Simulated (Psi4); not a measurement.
# Property calculation of ZnH2

ZnH2, computed with HF/cc-pVTZ, RHF, sfX2C (Psi4 1.11).

The geometry comes from this level: GFN2-xTB.

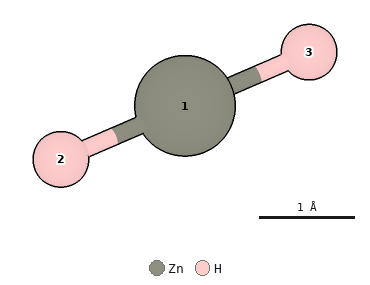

**Figure 1.** The input geometry (ball-and-stick view, seen at an oblique angle; atoms are numbered from 1 in the order of the input). Sticks mark near contacts. Bond lengths as drawn: H–Zn 1.50 Å.

### Input file (input.in)
```
memory 1600 mb

molecule geom {
  0 1
  Zn     0.000210     0.000120    -0.000080
  H     -0.018120    -0.022340     1.498900
  H      0.017920     0.022220    -1.498820
  symmetry c1
  no_reorient
  no_com
}

set {
  basis        cc-pVTZ
  scf_type     df
  relativistic x2c
}

E, wfn = energy('scf', return_wfn=True)
oeprop(wfn, 'MULTIPOLE(3)', 'MAYER_INDICES', 'QUADRUPOLE', 'LOWDIN_CHARGES', title='SCF')
```

Launch command:
```bash
psi4 -i input.in -o input.out -n 1
```

### The program's output
```
Psi4 1.11 release

Relativistic analytic gradients are not implemented yet, re-routing to finite differences.

   => Loading Basis Set <=

    Name: CC-PVTZ
    Role: ORBITAL
    Keyword: BASIS

         ---------------------------------------------------------
                                   SCF
                              RHF Reference
                        1 Threads,   1525 MiB Core
         ---------------------------------------------------------

  ==> Geometry <==

    Molecular point group: c1
    Full point group: C1

    Geometry (in Angstrom), charge = 0, multiplicity = 1:

       Center              X                  Y                   Z               Mass
    ------------   -----------------  -----------------  -----------------  -----------------
         ZN           0.000210000000     0.000120000000    -0.000080000000    63.929142010000
         H           -0.018120000000    -0.022340000000     1.498900000000     1.007825032230
         H            0.017920000000     0.022220000000    -1.498820000000     1.007825032230

  Running in c1 symmetry.

  Rotational constants: A = 4529390.83507  B =      3.72135  C =      3.72135 [cm^-1]
  Rotational constants: A = 135787721168.69440  B = 111563.25447  C = 111563.16281 [MHz]
  Nuclear repulsion =   21.355811379207452

  Charge       = 0
  Multiplicity = 1
  Electrons    = 32
  Nalpha       = 16
  Nbeta        = 16

  ==> Algorithm <==

  SCF Algorithm Type is DF.
  DIIS enabled.
  MOM disabled.
  Fractional occupation disabled.
  Guess Type is SAD.
  Energy threshold   = 1.00e-06
  Density threshold  = 1.00e-06
  Integral threshold = 1.00e-12

  ==> Primary Basis <==

  Basis Set: CC-PVTZ
    Blend: CC-PVTZ
    Number of shells: 32
    Number of basis functions: 96
    Number of Cartesian functions: 114
    Spherical Harmonics?: true
    Max angular momentum: 4

   => Loading Basis Set <=

    Name: (CC-PVTZ AUX)
    Role: JKFIT
    Keyword: DF_BASIS_SCF

   => Loading Basis Set <=

    Name: (CC-PVTZ AUX)
    Role: DECON
    Keyword: BASIS_RELATIVISTIC

  ==> Integral Setup <==

  DFHelper Memory: AOs need 0.026 GiB; user supplied 1.118 GiB.
  SCF_SUBTYPE=INCORE selected. In-core MEM_DF algorithm will be used.
  Using in-core AOs.

  ==> MemDFJK: Density-Fitted J/K Matrices <==

    J tasked:                   Yes
    K tasked:                   Yes
    wK tasked:                   No
    Memory [MiB]:              1144
    Algorithm:                 Core
    Schwarz Cutoff:           1E-12
    Mask sparsity (%):       0.0000
    Fitting Condition:        1E-10

   => Auxiliary Basis Set <=

  Basis Set: (CC-PVTZ AUX)
    Blend: CC-PVTZ-JKFIT + DEF2-UNIVERSAL-JKFIT
    Number of shells: 78
    Number of basis functions: 324
    Number of Cartesian functions: 447
    Spherical Harmonics?: true
    Max angular momentum: 6

 OEINTS: Using relativistic (X2C) overlap, kinetic, and potential integrals.
         ------------------------------------------------------------
         Spin-Free X2C Integrals at the One-Electron Level (SFX2C-1e)
         ------------------------------------------------------------

  ==> X2C Options <==

    Computational Basis: CC-PVTZ
    X2C Basis: (CC-PVTZ AUX)
    The X2C Hamiltonian will be computed in the X2C Basis

    Comparing only 96 out of 163 elements of H_Dirac

    The 1-norm of |H_X2C - H_Dirac| is: 165.032168647674

    WARNING: The X2C and Dirac Hamiltonians have substatially different eigenvalues!
             This is probably caused by the recontraction of the basis set.

  Minimum eigenvalue in the overlap matrix is 4.1230950890E-04.
  Reciprocal condition number of the overlap matrix is 9.6319963549E-05.
    Using symmetric orthogonalization.

  ==> Pre-Iterations <==

  SCF Guess: Superposition of Atomic Densities via on-the-fly atomic UHF (no occupation information).

   -------------------------
    Irrep   Nso     Nmo
   -------------------------
     A         96      96
   -------------------------
    Total      96      96
   -------------------------

  ==> Iterations <==

                           Total Energy        Delta E     RMS |[F,P]|

   @DF-RHF iter SAD: -1788.16733162735704   -1.78817e+03   0.00000e+00
   @DF-RHF iter   1: -1789.99450249437905   -1.82717e+00   4.09551e-02 DIIS/ADIIS
   @DF-RHF iter   2: -1750.64080643354737    3.93537e+01   9.06168e-02 DIIS/ADIIS
   @DF-RHF iter   3: -1791.44057832102408   -4.07998e+01   2.62358e-02 DIIS/ADIIS
   @DF-RHF iter   4: -1792.13427587064848   -6.93698e-01   2.89827e-03 DIIS/ADIIS
   @DF-RHF iter   5: -1792.14478755242885   -1.05117e-02   6.00532e-04 DIIS/ADIIS
   @DF-RHF iter   6: -1792.14545615881048   -6.68606e-04   3.15499e-05 DIIS
   @DF-RHF iter   7: -1792.14546755498577   -1.13962e-05   1.67126e-05 DIIS
   @DF-RHF iter   8: -1792.14546869106584   -1.13608e-06   1.50095e-06 DIIS
   @DF-RHF iter   9: -1792.14546870455820   -1.34924e-08   3.44964e-07 DIIS
  Energy and wave function converged.

  ==> Post-Iterations <==

    Orbital Energies [Eh]
    ---------------------

    Doubly Occupied:

       1A   -356.937356     2A    -45.273244     3A    -39.298615
       4A    -39.298615     5A    -39.295354     6A     -5.800975
       7A     -3.913430     8A     -3.913430     9A     -3.912155
      10A     -0.795871    11A     -0.795871    12A     -0.794727
      13A     -0.789017    14A     -0.789017    15A     -0.471725
      16A     -0.404174

    Virtual:

      17A      0.054679    18A      0.054679    19A      0.091211
      20A      0.139310    21A      0.176209    22A      0.269937
      23A      0.269937    24A      0.398159    25A      0.499808
      26A      0.632731    27A      0.632731    28A      0.646136
      29A      0.666135    30A      0.702975    31A      0.702975
      32A      0.918275    33A      0.918275    34A      1.081107
      35A      1.125664    36A      1.125664    37A      1.153471
      38A      1.241171    39A      1.241171    40A      1.650010
      41A      1.710374    42A      2.861593    43A      2.912419
      44A      2.912419    45A      2.976514    46A      2.982852
      47A      2.982852    48A      3.120427    49A      3.340794
      50A      3.340794    51A      3.471255    52A      3.471874
      53A      3.471874    54A      3.539988    55A      3.539988
      56A      3.858907    57A      3.858907    58A      4.038377
      59A      4.038377    60A      4.227360    61A      4.227360
      62A      4.399404    63A      4.399404    64A      4.435788
      65A      4.435788    66A      4.437307    67A      4.447108
      68A      4.723972    69A      4.723972    70A      4.900627
      71A      4.900628    72A      4.911229    73A      5.173841
      74A      5.780921    75A      5.870885    76A     10.811421
      77A     10.811421    78A     10.946523    79A     10.946523
      80A     11.741301    81A     16.229817    82A     16.229817
      83A     16.238685    84A     16.238685    85A     16.330286
      86A     16.330287    87A     16.672575    88A     16.912490
      89A     16.912490    90A     16.917978    91A     16.917978
      92A     16.921494    93A     16.921494    94A     16.933030
      95A     16.933030    96A     16.991878

    Final Occupation by Irrep:
              A
    DOCC [    16 ]
    NA   [    16 ]
    NB   [    16 ]

  @DF-RHF Final Energy: -1792.14546870455820

   => Energetics <=

    Nuclear Repulsion Energy =             21.3558113792074522
    One-Electron Energy =               -2542.0356680265585965
    Two-Electron Energy =                 728.5343879427930460
    Total Energy =                      -1792.1454687045581977

Computation Completed

Properties will be evaluated at   0.000000,   0.000000,   0.000000 [a0]

Properties computed using the SCF density matrix

 Multipole Moments:

 ------------------------------------------------------------------------------------
     Multipole            Electronic (a.u.)      Nuclear  (a.u.)        Total (a.u.)
 ------------------------------------------------------------------------------------

 L = 1.  Multiply by 2.5417464519 to convert [e a0] to [Debye]
 Dipole X            :         -0.0110820            0.0115273            0.0004454
 Dipole Y            :         -0.0063174            0.0065762            0.0002588
 Dipole Z            :          0.0041832           -0.0043842           -0.0002010
 Magnitude           :                                                    0.0005529

 ------------------------------------------------------------------------------------

	total time  =         17 seconds =       0.28 minutes

Properties will be evaluated at   0.000000,   0.000000,   0.000000 [a0]

Properties computed using the SCF density matrix

 Multipole Moments:

 ------------------------------------------------------------------------------------
     Multipole            Electronic (a.u.)      Nuclear  (a.u.)        Total (a.u.)
 ------------------------------------------------------------------------------------

 L = 1.  Multiply by 2.5417464519 to convert [e a0] to [Debye]
 Dipole X            :         -0.0110820            0.0115273            0.0004454
 Dipole Y            :         -0.0063174            0.0065762            0.0002588
 Dipole Z            :          0.0041832           -0.0043842           -0.0002010
 Magnitude           :                                                    0.0005529

 L = 2.  Multiply by 1.3450342976 to convert [e a0^2] to [Debye ang]
 Quadrupole XX       :        -10.8288248            0.0023240          -10.8265008
 Quadrupole XY       :         -0.0039164            0.0028702           -0.0010462
 Quadrupole XZ       :          0.2632990           -0.1929069            0.0703922
 Quadrupole YY       :        -10.8304953            0.0035469          -10.8269484
 Quadrupole YZ       :          0.3255428           -0.2385096            0.0870332
 Quadrupole ZZ       :        -32.7260879           16.0453756          -16.6807123
 Traceless XX        :          7.2996446           -5.3480915            1.9515530
 Traceless YY        :          7.2979740           -5.3468686            1.9511054
 Traceless ZZ        :        -14.5976186           10.6949601           -3.9026585

 L = 3.  Multiply by 0.7117614979 to convert [e a0^3] to [Debye ang^2]
 Octupole XXX        :         -0.0072626           -0.0000013           -0.0072639
 Octupole XXY        :         -0.0013609           -0.0000013           -0.0013622
 Octupole XXZ        :          0.0003011            0.0000731            0.0003742
 Octupole XYY        :         -0.0024203           -0.0000013           -0.0024216
 Octupole XYZ        :         -0.0000450            0.0000672            0.0000222
 Octupole XZZ        :         -0.0003917           -0.0030613           -0.0034530
 Octupole YYY        :         -0.0040845           -0.0000012           -0.0040858
 Octupole YYZ        :          0.0003121            0.0000544            0.0003665
 Octupole YZZ        :         -0.0000850           -0.0018553           -0.0019404
 Octupole ZZZ        :         -0.0021011            0.0036386            0.0015375

 ------------------------------------------------------------------------------------

 Multipole Moments:

 ------------------------------------------------------------------------------------
     Multipole            Electronic (a.u.)      Nuclear  (a.u.)        Total (a.u.)
 ------------------------------------------------------------------------------------

 L = 1.  Multiply by 2.5417464519 to convert [e a0] to [Debye]
 Dipole X            :         -0.0110820            0.0115273            0.0004454
 Dipole Y            :         -0.0063174            0.0065762            0.0002588
 Dipole Z            :          0.0041832           -0.0043842           -0.0002010
 Magnitude           :                                                    0.0005529

 L = 2.  Multiply by 1.3450342976 to convert [e a0^2] to [Debye ang]
 Quadrupole XX       :        -10.8288248            0.0023240          -10.8265008
 Quadrupole XY       :         -0.0039164            0.0028702           -0.0010462
 Quadrupole XZ       :          0.2632990           -0.1929069            0.0703922
 Quadrupole YY       :        -10.8304953            0.0035469          -10.8269484
 Quadrupole YZ       :          0.3255428           -0.2385096            0.0870332
 Quadrupole ZZ       :        -32.7260879           16.0453756          -16.6807123
 Traceless XX        :          7.2996446           -5.3480915            1.9515530
 Traceless YY        :          7.2979740           -5.3468686            1.9511054
 Traceless ZZ        :        -14.5976186           10.6949601           -3.9026585

 ------------------------------------------------------------------------------------
  Lowdin Charges: (a.u.)
   Center  Symbol    Alpha    Beta     Spin     Total
       1    ZN    14.77508 14.77508  0.00000  0.44985
       2     H     0.61243  0.61243  0.00000 -0.22487
       3     H     0.61249  0.61249  0.00000 -0.22498

  Total alpha = 16.00000, Total beta = 16.00000, Total charge = -0.00000

  Mayer Bond Indices:

  Irrep: 1 Size: 3 x 3

                 1                   2                   3

    1     0.00000000000000     0.90392205643879     0.90392511252259
    2     0.90392205643879     0.00000000000000     0.01807243231177
    3     0.90392511252259     0.01807243231177     0.00000000000000

  Atomic Valences:

 #  #
 Irrep: 1
      1:    1.807847168961376
      2:    0.921994488750557
      3:    0.921997544834360

    Psi4 run time: 0:00:17.02
```

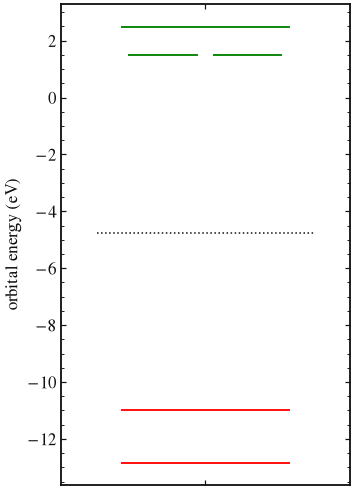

**Figure 2.** Orbital energies near the frontier; the dotted line parts filled from empty levels, and levels within 0.02 eV of each other stand side by side. Highest filled −11.00 eV, lowest empty 1.49 eV, 12.49 eV apart.

### Summary

```csv
quantity,value
outcome,converged
total energy,−1792.145469 hartree
basis functions,96
HOMO,−11.00 eV
LUMO,1.49 eV
dipole moment,0.00 D
hardware,"1 thread of Intel Xeon (Granite Rapids), 192 GiB of memory available, shared host"
wall time,18 s
peak memory,0.73 GiB
```
